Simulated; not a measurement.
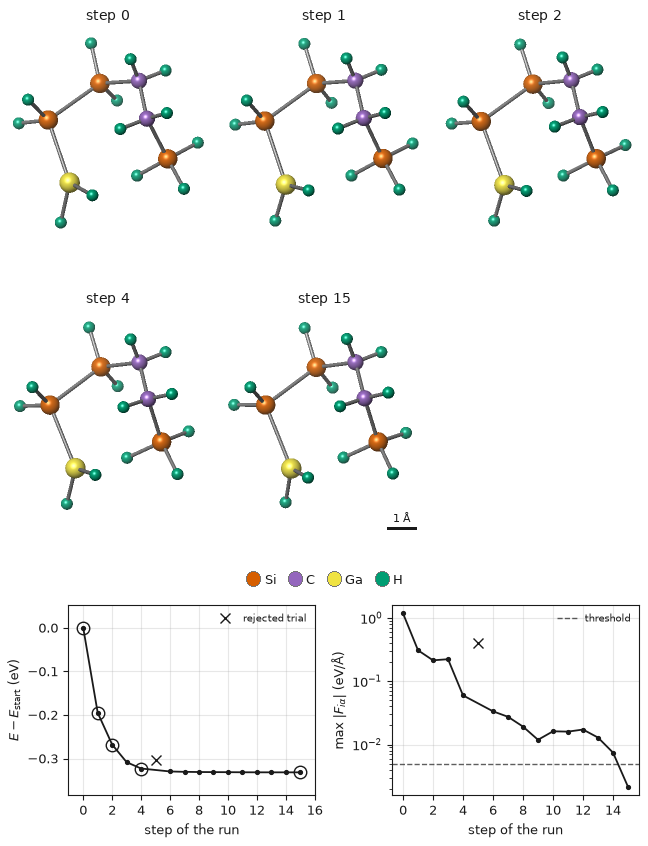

Frames of a relaxation of C$_{2}$H$_{13}$GaSi$_{3}$, marked on the history of the run. A ball-and-stick model, seen at a tilt.

The start comes from GFN2-xTB.

Computed with an electronic-structure code, RKS PBE0-D4/def2-TZVP.

Input file:
```yaml
crystal:
  periodic: [false, false, false]
  atoms:
    - {symbol: Si, position_ang: [-1.565130, -1.454290, -0.288900]}
    - {symbol: C, position_ang: [-0.087460, -1.214660, 0.892770]}
    - {symbol: C, position_ang: [1.295100, -1.258420, 0.241480]}
    - {symbol: Si, position_ang: [1.652980, 0.162200, -0.986240]}
    - {symbol: Si, position_ang: [0.865940, 2.177540, -0.099030]}
    - {symbol: Ga, position_ang: [-1.467340, 2.016970, 0.422500]}
    - {symbol: H, position_ang: [-1.790410, -0.215040, -1.082810]}
    - {symbol: H, position_ang: [-1.257240, -2.552820, -1.206580]}
    - {symbol: H, position_ang: [-2.767250, -1.768260, 0.484670]}
    - {symbol: H, position_ang: [-0.136580, -1.990100, 1.662770]}
    - {symbol: H, position_ang: [-0.210380, -0.258680, 1.424830]}
    - {symbol: H, position_ang: [1.416270, -2.217820, -0.265120]}
    - {symbol: H, position_ang: [2.053010, -1.235060, 1.029560]}
    - {symbol: H, position_ang: [3.095100, 0.097360, -1.263390]}
    - {symbol: H, position_ang: [0.987920, -0.170260, -2.259370]}
    - {symbol: H, position_ang: [1.093780, 3.264260, -1.078630]}
    - {symbol: H, position_ang: [1.672810, 2.585280, 1.075300]}
    - {symbol: H, position_ang: [-2.671540, 2.742970, -0.377610]}
    - {symbol: H, position_ang: [-2.179570, 1.288800, 1.673780]}
basis:
  gaussian: {orbitals: def2-TZVP}
hamiltonian: {xc: pbe0, dispersion: d4}
relax: {f_tol: 0.005, max_steps: 150}
```

Launched with:
```bash
dft run in.yaml --threads 2 --pin off --events-out ev --progress --plain --max-ram 22528MiB --backend cuda --devices 0, --max-vram 18GiB
```

Describe the path.

Answer. Over 14 accepted moves (15 points after the start) the energy falls by 0.332 eV. The largest force component goes from 1.2 to 0.0021 eV/Å. The line search rejected the trial step at point 5 of the run, counted from 0. The atom that moves furthest after the best rigid fit is H18 (0.59 Å). By element the largest moves are H 0.59 Å, Ga 0.33 Å, Si 0.26 Å, C 0.15 Å. Among the contacts that change: Ga6–H7 2.711 → 2.028 Å, Si1–Ga6 3.545 → 3.161 Å, Ga6–H18 1.618 → 1.571 Å, Si1–C2 1.907 → 1.871 Å. Among the angles between lasting bonds that change: H18–Ga6–H19 104.9° → 119.1°, Si5–Ga6–H19 129.0° → 118.2°, H7–Si1–H8 108.8° → 103.3°. The run took about 30 s of wall time on a shared GPU. From step 0 to 1: H18 moves most (0.19 Å), energy −0.195 eV. From step 1 to 2: H7 moves most (0.17 Å), energy −0.073 eV. From step 2 to 4: H8 moves most (0.21 Å), energy −0.055 eV. From step 4 to 15: H18 moves most (0.20 Å), energy −0.009 eV.

```json
{"step": "0", "E − E(0), eV": "0.0000", "largest force component, eV/Å": "1.1822", "note": ""}
{"step": "1", "E − E(0), eV": "-0.1948", "largest force component, eV/Å": "0.3089", "note": ""}
{"step": "2", "E − E(0), eV": "-0.2679", "largest force component, eV/Å": "0.2144", "note": ""}
{"step": "3", "E − E(0), eV": "-0.3083", "largest force component, eV/Å": "0.2233", "note": ""}
{"step": "4", "E − E(0), eV": "-0.3228", "largest force component, eV/Å": "0.0598", "note": ""}
{"step": "5", "E − E(0), eV": "-0.3027", "largest force component, eV/Å": "0.3969", "note": "rejected"}
{"step": "6", "E − E(0), eV": "-0.3296", "largest force component, eV/Å": "0.0335", "note": ""}
{"step": "7", "E − E(0), eV": "-0.3304", "largest force component, eV/Å": "0.0274", "note": ""}
{"step": "8", "E − E(0), eV": "-0.3309", "largest force component, eV/Å": "0.0192", "note": ""}
{"step": "9", "E − E(0), eV": "-0.3311", "largest force component, eV/Å": "0.0119", "note": ""}
{"step": "10", "E − E(0), eV": "-0.3312", "largest force component, eV/Å": "0.0162", "note": ""}
{"step": "11", "E − E(0), eV": "-0.3314", "largest force component, eV/Å": "0.0160", "note": ""}
{"step": "12", "E − E(0), eV": "-0.3316", "largest force component, eV/Å": "0.0173", "note": ""}
{"step": "13", "E − E(0), eV": "-0.3316", "largest force component, eV/Å": "0.0129", "note": ""}
{"step": "14", "E − E(0), eV": "-0.3316", "largest force component, eV/Å": "0.0075", "note": ""}
{"step": "15", "E − E(0), eV": "-0.3316", "largest force component, eV/Å": "0.0021", "note": ""}
```

Hardware used: one NVIDIA H100 GPU, with 2 threads of AMD EPYC 7R13. The host and GPU were shared, and the program was a development build.
